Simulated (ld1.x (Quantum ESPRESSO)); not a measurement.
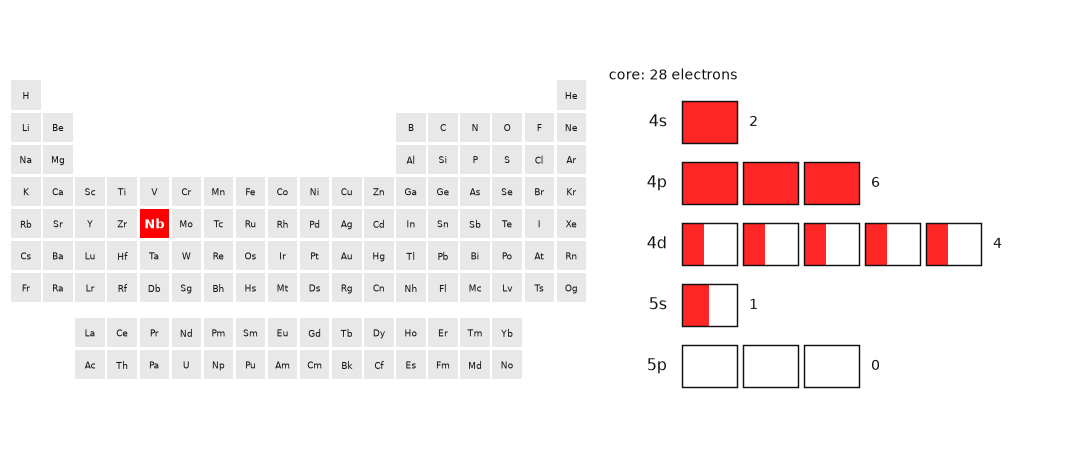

*Left, the place of niobium in the periodic table; right, the valence shells of the reference configuration: a box for each of the 2l + 1 orbitals, shaded by the share of the shell that is filled, with the electron count at the right.*

## Run report: Nb, pseudopotential generation (part 1 of 2)

- system: niobium (Nb, Z = 41), core [Ar] 3d10, reference valence 4s2 4p6 4d4 5s1 5p0, valence charge 13.
- method: ultrasoft potential, LDA (PZ), fully relativistic, made with ld1.x (Quantum ESPRESSO) 7.5

The input:
```
 &input
   title='Nb', zed=41., rel=2, dft='PZ', iswitch=3,
   config='[Kr] 4d4 4f-2 5s1 5p0', rel_dist='average',
   nld=7, rlderiv=2.15, eminld=-6.0, emaxld=5.0, deld=0.02
 /
 &inputp
   pseudotype=3, tm=.true., lloc=-1, rcloc=1.55,
   nlcc=.true., new_core_ps=.true., rcore=1.25,
   file_pseudopw='Nb.UPF', file_wfcaegen='ae.wfc', file_wfcncgen='nc.wfc', file_beta='beta', file_chi='chi', file_wfcusgen='us.wfc'
 /
8
4S  1  0   2.00   0.00  1.50  1.90  0.0
5S  2  0   1.00   0.00  1.50  1.90  0.0
4P  2  1   6.00   0.00  1.75  1.95  0.0
5P  3  1   0.00   0.00  1.75  1.95  0.0
4D  3  2   4.00   0.00  1.55  1.70  0.0
4D  3  2   0.00   0.10  1.55  1.70  0.0
4F  4  3  -2.00   0.45  1.40  1.95  0.0
4F  4  3  -2.00   1.40  1.40  1.95  0.0
 &test
   configts(1)='4s2 4p6 4d4 5s1 5p0'
 /
```

Input of the test run:
```
 &input
   title='Nb', zed=41., rel=2, dft='PZ', iswitch=2,
   config='[Kr] 4d4 4f-2 5s1 5p0', rel_dist='average'
 /
 &test
   file_pseudo='Nb.UPF', nconf=8,
   configts(1)='4s2 4p6 4d4 5s1 5p0',
   configts(2)='4s2 4p6 4d4 5s0 5p0',
   configts(3)='4s2 4p6 4d3 5s0 5p0',
   configts(4)='4s2 4p6 4d2 5s0 5p0',
   configts(5)='4s2 4p6 4d3 5s1 5p0',
   configts(6)='4s2 4p6 4d3 5s2 5p0',
   configts(7)='4s2 4p5 4d4 5s1 5p0',
   configts(8)='4s2 4p6 4d3 5s1 5p1'
 /
```

Launched with:
```bash
ld1.x < Nb.in > Nb.out
```

The program's output:
```
     Program LD1 v.7.5
     --------------------------- All-electron run ----------------------------

     Nb
     dirac relativistic calculation

     atomic number is 41.00
     dft =PZ   lsd =0 sic =0 latt =0  beta=0.20 tr2=1.0E-14
     Exchange-correlation= PZ
                           (   1   1   0   0   0   0   0)
     mesh =1227 r(mesh) = 100.62774 a.u. xmin = -7.00 dx = 0.01250
     1 Ry =  13.60569312 eV, c = 137.03599908

     n l j   nl                  e(Ry)          e(Ha)          e(eV)
     Spin orbit split results
     1 0 0.5 1S 1( 2.00)     -1379.8048      -689.9024    -18773.2009
     2 0 0.5 2S 1( 2.00)      -193.0124       -96.5062     -2626.0673
     2 1 0.5 2P 1( 2.00)      -177.2598       -88.6299     -2411.7424
     2 1 1.5 2P 1( 4.00)      -170.2322       -85.1161     -2316.1276
     3 0 0.5 3S 1( 2.00)       -32.1631       -16.0815      -437.6007
     3 1 0.5 3P 1( 2.00)       -26.2286       -13.1143      -356.8581
     3 1 1.5 3P 1( 4.00)       -25.0889       -12.5444      -341.3513
     4 0 0.5 4S 1( 2.00)        -4.2948        -2.1474       -58.4338
     4 1 0.5 4P 1( 2.00)        -2.6499        -1.3250       -36.0543
     4 1 1.5 4P 1( 4.00)        -2.4930        -1.2465       -33.9187
     3 2 1.5 3D 1( 4.00)       -14.5671        -7.2836      -198.1958
     3 2 2.5 3D 1( 6.00)       -14.3547        -7.1774      -195.3062
     4 2 1.5 4D 1( 1.60)        -0.2430        -0.1215        -3.3057
     4 2 2.5 4D 1( 2.40)        -0.2315        -0.1158        -3.1500
     5 0 0.5 5S 1( 1.00)        -0.3088        -0.1544        -4.2018
     5 1 0.5 5P 1( 0.00)        -0.0949        -0.0474        -1.2910
     5 1 1.5 5P 1( 0.00)        -0.0878        -0.0439        -1.1941
     Averaged results
     1 0     1S 1( 2.00)     -1379.8048      -689.9024    -18773.2009
     2 0     2S 1( 2.00)      -193.0124       -96.5062     -2626.0673
     2 1     2P 1( 6.00)      -172.5748       -86.2874     -2347.9992
     3 0     3S 1( 2.00)       -32.1631       -16.0815      -437.6007
     3 1     3P 1( 6.00)       -25.4688       -12.7344      -346.5202
     4 0     4S 1( 2.00)        -4.2948        -2.1474       -58.4338
     4 1     4P 1( 6.00)        -2.5453        -1.2726       -34.6306
     3 2     3D 1(10.00)       -14.4397        -7.2198      -196.4620
     4 2     4D 1( 4.00)        -0.2361        -0.1180        -3.2123
     5 0     5S 1( 1.00)        -0.3088        -0.1544        -4.2018
     5 1     5P 1( 0.00)        -0.0901        -0.0451        -1.2264

     final scf error:  2.6E-15 reached in  34 iterations

     Etot =   -7632.085018 Ry,   -3816.042509 Ha, -103839.806644 eV

     Ekin =    7898.024989 Ry,    3949.012494 Ha,  107458.104275 eV
     Encl =  -18439.679117 Ry,   -9219.839559 Ha, -250884.615354 eV
     Eh   =    3139.059141 Ry,    1569.529571 Ha,   42709.075373 eV
     Exc  =    -229.490031 Ry,    -114.745016 Ha,   -3122.370938 eV

     normalization and overlap integrals

     s(1S/1S) =  1.000000  <r> =   0.0361  <r2> =    0.0018  r(max) =   0.0235
     s(2S/2S) =  1.000000  <r> =   0.1579  <r2> =    0.0295  r(max) =   0.1335
     s(2P/2P) =  1.000000  <r> =   0.1347  <r2> =    0.0223  r(max) =   0.1040
     s(2P/2P) =  1.000000  <r> =   0.1392  <r2> =    0.0236  r(max) =   0.1080
     s(3S/3S) =  1.000000  <r> =   0.4439  <r2> =    0.2260  r(max) =   0.3961
     s(3P/3P) =  1.000000  <r> =   0.4392  <r2> =    0.2249  r(max) =   0.3815
     s(3P/3P) =  1.000000  <r> =   0.4498  <r2> =    0.2357  r(max) =   0.3912
     s(4S/4S) =  1.000000  <r> =   1.1577  <r2> =    1.5225  r(max) =   1.0242
     s(4P/4P) =  1.000000  <r> =   1.2808  <r2> =    1.8873  r(max) =   1.1040
     s(4P/4P) =  1.000000  <r> =   1.3133  <r2> =    1.9852  r(max) =   1.1319
     s(3D/3D) =  1.000000  <r> =   0.4313  <r2> =    0.2245  r(max) =   0.3325
     s(3D/3D) =  1.000000  <r> =   0.4348  <r2> =    0.2280  r(max) =   0.3367
     s(4D/4D) =  1.000000  <r> =   2.1962  <r2> =    6.1402  r(max) =   1.4902
     s(4D/4D) =  1.000000  <r> =   2.2312  <r2> =    6.3501  r(max) =   1.5090
     s(5S/5S) =  1.000000  <r> =   3.6821  <r2> =   15.5715  r(max) =   3.0387
     s(5P/5P) =  1.000000  <r> =   5.1617  <r2> =   31.2427  r(max) =   4.1018
     s(5P/5P) =  1.000000  <r> =   5.3136  <r2> =   33.1107  r(max) =   4.2056

     ------------------------ End of All-electron run ------------------------

     --------------------- Generating US pseudopotential ---------------------

      Generating local potential from pseudized AE potential:
      Matching radius rcloc =   1.5500

      Local pseudo, rcloc= 1.547 Estimated cut-off energy=    10.42 Ry

      Computing core charge for nlcc:

       r > 1.25 : true rho core
      Core charge pseudized with two Bessel functions
      Integrated core pseudo-charge :   1.87

     Fully relativistic calculation: |psi|^2

     Wfc 4S LC norm =  0.99973587 SC norm =  0.00026364 missing  0.00000049

     Wfc 5S LC norm =  0.99997198 SC norm =  0.00002569 missing  0.00000233

     Wfc 4P LC norm =  0.99978203 SC norm =  0.00021760 missing  0.00000037

     Wfc 4P LC norm =  0.99979126 SC norm =  0.00020704 missing  0.00000170

     Wfc 5P LC norm =  0.99998636 SC norm =  0.00001212 missing  0.00000152

     Wfc 5P LC norm =  0.99998713 SC norm =  0.00001011 missing  0.00000275

     Wfc 4D LC norm =  0.99991260 SC norm =  0.00008717 missing  0.00000024

     Wfc 4D LC norm =  0.99991485 SC norm =  0.00007669 missing  0.00000846

      Wfc   4S  rcut= 1.509  Using Troullier-Martins method
      Wfc-us  4S rcutus= 1.890  Estimated cut-off energy=    15.38 Ry

      Wfc   5S  rcut= 1.509  Using Troullier-Martins method
      Wfc-us  5S rcutus= 1.890  Estimated cut-off energy=    31.14 Ry

      Wfc   4P  rcut= 1.753  Using Troullier-Martins method
      Wfc-us  4P rcutus= 1.938  Estimated cut-off energy=    22.44 Ry

      Wfc   4P  rcut= 1.753  Using Troullier-Martins method
      Wfc-us  4P rcutus= 1.938  Estimated cut-off energy=    22.33 Ry

      Wfc   5P  rcut= 1.753  Using Troullier-Martins method
      Wfc-us  5P rcutus= 1.938  Estimated cut-off energy=    40.89 Ry

      Wfc   5P  rcut= 1.753  Using Troullier-Martins method
      Wfc-us  5P rcutus= 1.938  Estimated cut-off energy=    40.20 Ry

      Wfc   4D  rcut= 1.547  Using Troullier-Martins method
      Wfc-us  4D rcutus= 1.710  Estimated cut-off energy=    38.36 Ry

      Wfc   4D  rcut= 1.547  Using Troullier-Martins method
      Wfc-us  4D rcutus= 1.710  Estimated cut-off energy=    38.32 Ry

      Wfc   4D  rcut= 1.547  Using Troullier-Martins method
      Wfc-us  4D rcutus= 1.710  Estimated cut-off energy=    39.18 Ry

      Wfc   4D  rcut= 1.547  Using Troullier-Martins method
      Wfc-us  4D rcutus= 1.710  Estimated cut-off energy=    39.09 Ry

      Wfc   4F  rcut= 1.400  Using Troullier-Martins method
      Wfc-us  4F rcutus= 1.938  Estimated cut-off energy=    38.03 Ry

      Wfc   4F  rcut= 1.400  Using Troullier-Martins method
      Wfc-us  4F rcutus= 1.938  Estimated cut-off energy=    38.03 Ry

      Wfc   4F  rcut= 1.400  Using Troullier-Martins method
      Wfc-us  4F rcutus= 1.938  Estimated cut-off energy=    39.10 Ry

      Wfc   4F  rcut= 1.400  Using Troullier-Martins method
      Wfc-us  4F rcutus= 1.938  Estimated cut-off energy=    39.10 Ry

     ------------------- End of pseudopotential generation -------------------

     --------------------------- All-electron run ----------------------------

     Nb
     dirac relativistic calculation

     atomic number is 41.00
     dft =PZ   lsd =0 sic =0 latt =0  beta=0.20 tr2=1.0E-14
     Exchange-correlation= PZ
                           (   1   1   0   0   0   0   0)
     mesh =1227 r(mesh) = 100.62774 a.u. xmin = -7.00 dx = 0.01250
     1 Ry =  13.60569312 eV, c = 137.03599908

     n l j   nl                  e(Ry)          e(Ha)          e(eV)
     Spin orbit split results
     1 0 0.5 1S 1( 2.00)     -1379.8048      -689.9024    -18773.2009
     2 0 0.5 2S 1( 2.00)      -193.0124       -96.5062     -2626.0673
     2 1 0.5 2P 1( 2.00)      -177.2598       -88.6299     -2411.7424
     2 1 1.5 2P 1( 4.00)      -170.2322       -85.1161     -2316.1276
     3 0 0.5 3S 1( 2.00)       -32.1631       -16.0815      -437.6007
     3 1 0.5 3P 1( 2.00)       -26.2286       -13.1143      -356.8581
     3 1 1.5 3P 1( 4.00)       -25.0889       -12.5444      -341.3513
     4 0 0.5 4S 1( 2.00)        -4.2948        -2.1474       -58.4338
     4 1 0.5 4P 1( 2.00)        -2.6499        -1.3250       -36.0543
     4 1 1.5 4P 1( 4.00)        -2.4930        -1.2465       -33.9187
     3 2 1.5 3D 1( 4.00)       -14.5671        -7.2836      -198.1958
     3 2 2.5 3D 1( 6.00)       -14.3547        -7.1774      -195.3062
     4 2 1.5 4D 1( 1.60)        -0.2430        -0.1215        -3.3057
     4 2 2.5 4D 1( 2.40)        -0.2315        -0.1158        -3.1500
     5 0 0.5 5S 1( 1.00)        -0.3088        -0.1544        -4.2018
     5 1 0.5 5P 1( 0.00)        -0.0949        -0.0474        -1.2910
     5 1 1.5 5P 1( 0.00)        -0.0878        -0.0439        -1.1941
     Averaged results
     1 0     1S 1( 2.00)     -1379.8048      -689.9024    -18773.2009
     2 0     2S 1( 2.00)      -193.0124       -96.5062     -2626.0673
     2 1     2P 1( 6.00)      -172.5748       -86.2874     -2347.9992
     3 0     3S 1( 2.00)       -32.1631       -16.0815      -437.6007
     3 1     3P 1( 6.00)       -25.4688       -12.7344      -346.5202
     4 0     4S 1( 2.00)        -4.2948        -2.1474       -58.4338
     4 1     4P 1( 6.00)        -2.5453        -1.2726       -34.6306
     3 2     3D 1(10.00)       -14.4397        -7.2198      -196.4620
     4 2     4D 1( 4.00)        -0.2361        -0.1180        -3.2123
     5 0     5S 1( 1.00)        -0.3088        -0.1544        -4.2018
     5 1     5P 1( 0.00)        -0.0901        -0.0451        -1.2264

     final scf error:  2.6E-15 reached in  34 iterations

     Etot =   -7632.085018 Ry,   -3816.042509 Ha, -103839.806644 eV

     Ekin =    7898.024989 Ry,    3949.012494 Ha,  107458.104275 eV
     Encl =  -18439.679117 Ry,   -9219.839559 Ha, -250884.615354 eV
     Eh   =    3139.059141 Ry,    1569.529571 Ha,   42709.075373 eV
     Exc  =    -229.490031 Ry,    -114.745016 Ha,   -3122.370938 eV

     normalization and overlap integrals

     s(1S/1S) =  1.000000  <r> =   0.0361  <r2> =    0.0018  r(max) =   0.0235
     s(2S/2S) =  1.000000  <r> =   0.1579  <r2> =    0.0295  r(max) =   0.1335
     s(2P/2P) =  1.000000  <r> =   0.1347  <r2> =    0.0223  r(max) =   0.1040
     s(2P/2P) =  1.000000  <r> =   0.1392  <r2> =    0.0236  r(max) =   0.1080
     s(3S/3S) =  1.000000  <r> =   0.4439  <r2> =    0.2260  r(max) =   0.3961
     s(3P/3P) =  1.000000  <r> =   0.4392  <r2> =    0.2249  r(max) =   0.3815
     s(3P/3P) =  1.000000  <r> =   0.4498  <r2> =    0.2357  r(max) =   0.3912
     s(4S/4S) =  1.000000  <r> =   1.1577  <r2> =    1.5225  r(max) =   1.0242
     s(4P/4P) =  1.000000  <r> =   1.2808  <r2> =    1.8873  r(max) =   1.1040
     s(4P/4P) =  1.000000  <r> =   1.3133  <r2> =    1.9852  r(max) =   1.1319
     s(3D/3D) =  1.000000  <r> =   0.4313  <r2> =    0.2245  r(max) =   0.3325
     s(3D/3D) =  1.000000  <r> =   0.4348  <r2> =    0.2280  r(max) =   0.3367
     s(4D/4D) =  1.000000  <r> =   2.1962  <r2> =    6.1402  r(max) =   1.4902
     s(4D/4D) =  1.000000  <r> =   2.2312  <r2> =    6.3501  r(max) =   1.5090
     s(5S/5S) =  1.000000  <r> =   3.6821  <r2> =   15.5715  r(max) =   3.0387
     s(5P/5P) =  1.000000  <r> =   5.1617  <r2> =   31.2427  r(max) =   4.1018
     s(5P/5P) =  1.000000  <r> =   5.3136  <r2> =   33.1107  r(max) =   4.2056

     ------------------------ End of All-electron run ------------------------

     Computing logarithmic derivative in   2.15480
     Computing logarithmic derivative in   2.15480
     Computing the partial wave expansion
     R is outside the sphere for l=    0 j= 0.50
     R is outside the sphere for l=    0 j= 0.50
     R is outside the sphere for l=    1 j= 0.50
     R is outside the sphere for l=    1 j= 0.50
     R is outside the sphere for l=    1 j= 1.50
     R is outside the sphere for l=    1 j= 1.50
     R is outside the sphere for l=    2 j= 1.50
     R is outside the sphere for l=    2 j= 1.50
     R is outside the sphere for l=    2 j= 2.50
     R is outside the sphere for l=    2 j= 2.50
     R is outside the sphere for l=    3 j= 2.50
     R is outside the sphere for l=    3 j= 2.50
     R is outside the sphere for l=    3 j= 3.50
     R is outside the sphere for l=    3 j= 3.50

     ---------------------- Testing the pseudopotential ----------------------

     Nb
     dirac relativistic calculation

     atomic number is 41.00   valence charge is 13.00
     dft =PZ   lsd =0 sic =0 latt =0  beta=0.20 tr2=1.0E-14
     mesh =1227 r(mesh) = 100.62774 xmin = -7.00 dx = 0.01250

     n l  j  nl             e AE (Ry)       e PS (Ry)    De AE-PS (Ry)
     1 0 0.5 4S   1( 2.00)       -4.29480       -4.33277        0.03796  !
     2 1 0.5 4P   1( 2.00)       -2.64994       -2.68775        0.03780  !
     2 1 1.5 4P   1( 4.00)       -2.49298       -2.53080        0.03782  !
     3 2 1.5 4D   1( 1.60)       -0.24297       -0.27717        0.03421  !
     3 2 2.5 4D   1( 2.40)       -0.23152       -0.26557        0.03404  !
     2 0 0.5 5S   1( 1.00)       -0.30882       -0.24638       -0.06245  !
     3 1 0.5 5P   1( 0.00)       -0.09489       -0.08103       -0.01386  !
     3 1 1.5 5P   1( 0.00)       -0.08777       -0.07749       -0.01028  !

     eps = 8.4E-15  iter = 16

     Etot =   -7632.085018 Ry,   -3816.042509 Ha, -103839.806644 eV
     Etotps =  -116.579631 Ry,     -58.289815 Ha,   -1586.146678 eV

     Ekin =      38.115505 Ry,      19.057753 Ha,     518.587866 eV
     Encl =    -239.220747 Ry,    -119.610374 Ha,   -3254.764074 eV
     Ehrt =      92.173584 Ry,      46.086792 Ha,    1254.085495 eV
     Ecxc =     -16.792363 Ry,      -8.396181 Ha,    -228.471731 eV
     (Ecc =      -2.413290 Ry,      -1.206645 Ha,     -32.834485 eV)
     Epseu=       9.144390 Ry,       4.572195 Ha,     124.415766 eV

     ---------------------- End of pseudopotential test ----------------------
```

Output of the test run (extracts):
```
     ---------------------- Testing the pseudopotential ----------------------

     Nb
     dirac relativistic calculation

     atomic number is 41.00   valence charge is 13.00
     dft =PZ   lsd =0 sic =0 latt =0  beta=0.20 tr2=1.0E-14
     mesh =1227 r(mesh) = 100.62774 xmin = -7.00 dx = 0.01250

     n l  j  nl             e AE (Ry)       e PS (Ry)    De AE-PS (Ry)
     1 0 0.5 4S   1( 2.00)       -4.29480       -4.33277        0.03796  !
     2 1 0.5 4P   1( 2.00)       -2.64994       -2.68775        0.03780  !
     2 1 1.5 4P   1( 4.00)       -2.49298       -2.53080        0.03782  !
     3 2 1.5 4D   1( 1.60)       -0.24297       -0.27717        0.03421  !
     3 2 2.5 4D   1( 2.40)       -0.23152       -0.26557        0.03404  !
     2 0 0.5 5S   1( 1.00)       -0.30882       -0.24638       -0.06245  !
     3 1 0.5 5P   1( 0.00)       -0.09489       -0.08103       -0.01386  !
     3 1 1.5 5P   1( 0.00)       -0.08777       -0.07749       -0.01028  !

     eps = 8.4E-15  iter = 16

     Etot =   -7632.085018 Ry,   -3816.042509 Ha, -103839.806644 eV
     Etotps =  -116.579631 Ry,     -58.289815 Ha,   -1586.146678 eV

     Ekin =      38.115505 Ry,      19.057753 Ha,     518.587866 eV
     Encl =    -239.220747 Ry,    -119.610374 Ha,   -3254.764074 eV
     Ehrt =      92.173584 Ry,      46.086792 Ha,    1254.085495 eV
     Ecxc =     -16.792363 Ry,      -8.396181 Ha,    -228.471731 eV
     (Ecc =      -2.413290 Ry,      -1.206645 Ha,     -32.834485 eV)
     Epseu=       9.144390 Ry,       4.572195 Ha,     124.415766 eV

     ---------------------- End of pseudopotential test ----------------------

     ---------------------- Testing the pseudopotential ----------------------

     Nb
     dirac relativistic calculation

     atomic number is 41.00   valence charge is 13.00
     dft =PZ   lsd =0 sic =0 latt =0  beta=0.20 tr2=1.0E-14
     mesh =1227 r(mesh) = 100.62774 xmin = -7.00 dx = 0.01250

     n l  j  nl             e AE (Ry)       e PS (Ry)    De AE-PS (Ry)
     1 0 0.5 4S   1( 2.00)       -4.77242       -4.77847        0.00605  !
     2 1 0.5 4P   1( 2.00)       -3.12931       -3.13254        0.00323
     2 1 1.5 4P   1( 4.00)       -2.97275       -2.97544        0.00269
     3 2 1.5 4D   1( 1.60)       -0.70939       -0.70917       -0.00022
     3 2 2.5 4D   1( 2.40)       -0.69705       -0.69681       -0.00024
     2 0 0.5 5S   1( 0.00)       -0.71532       -0.59552       -0.11980  !
     3 1 0.5 5P   1( 0.00)       -0.44353       -0.38455       -0.05898  !
     3 1 1.5 5P   1( 0.00)       -0.43076       -0.37564       -0.05511  !

     eps = 5.8E-15  iter = 14

     Etot =   -7631.576647 Ry,   -3815.788324 Ha, -103832.889908 eV
     Etotps =  -116.159348 Ry,     -58.079674 Ha,   -1580.428449 eV
     dEtot_ae =       0.508371 Ry
     dEtot_ps =       0.420282 Ry,   Delta E=       0.088089 Ry

     Ekin =      37.262992 Ry,      18.631496 Ha,     506.988835 eV
     Encl =    -233.303847 Ry,    -116.651924 Ha,   -3174.260548 eV
     Ehrt =      86.648963 Ry,      43.324481 Ha,    1178.919194 eV
     Ecxc =     -16.538063 Ry,      -8.269031 Ha,    -225.011807 eV
     (Ecc =      -2.413290 Ry,      -1.206645 Ha,     -32.834485 eV)
     Epseu=       9.770607 Ry,       4.885303 Ha,     132.935877 eV

     ---------------------- End of pseudopotential test ----------------------
```

(Continued in part 2.) Outcome of the run: generated; the Bessel test doesn't meet the 4s level; the pseudo-atom misses its reference levels by up to 0.85 eV (5s).

Run time: the calculation behind this took 4.8 s on one thread (processor not recorded).
